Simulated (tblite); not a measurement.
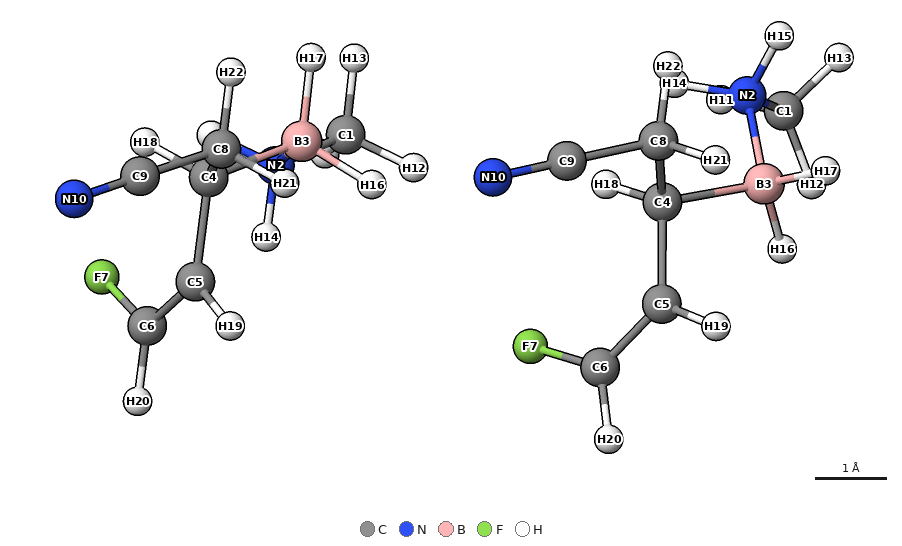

Two geometries of C$_{6}$H$_{12}$BFN$_{2}$, drawn at one scale. One is the start of a relaxation, the other its converged end. The picture is a ball-and-stick view, seen from a free direction.

Method: tblite 0.8.0, GFN2-xTB geometry optimisation, gas phase. 

Which one is relaxed?

The left one is the relaxed one. The largest move after the best rigid fit is that of H15, 2.45 Å. Largest moves by element: H 2.45 Å, F 1.27 Å, N 1.13 Å, C 0.88 Å, B 0.65 Å. Among the contacts that change: N2–B3 1.545 → 1.624 Å, N2–H15 1.066 → 1.018 Å, B3–C4 1.625 → 1.658 Å, C1–H11 1.118 → 1.091 Å. Among the angles between lasting bonds that change: C5–C6–H20 115.7° → 127.2°, F7–C6–H20 120.8° → 111.2°, N2–C1–H11 104.5° → 111.8°. Groups turn about B3–C4 by about 95°, C1–N2 by about 55°, N2–B3 by about 50°. Over 245 geometry steps the energy falls by 25.1 kcal/mol.

Cost: the GFN2-xTB geometry optimisation behind this (22 atoms in its input) took 2.1 s of wall time on one thread of Arm Neoverse V1, with a peak memory of 0.18 GiB. The host was shared, so the time is rough.
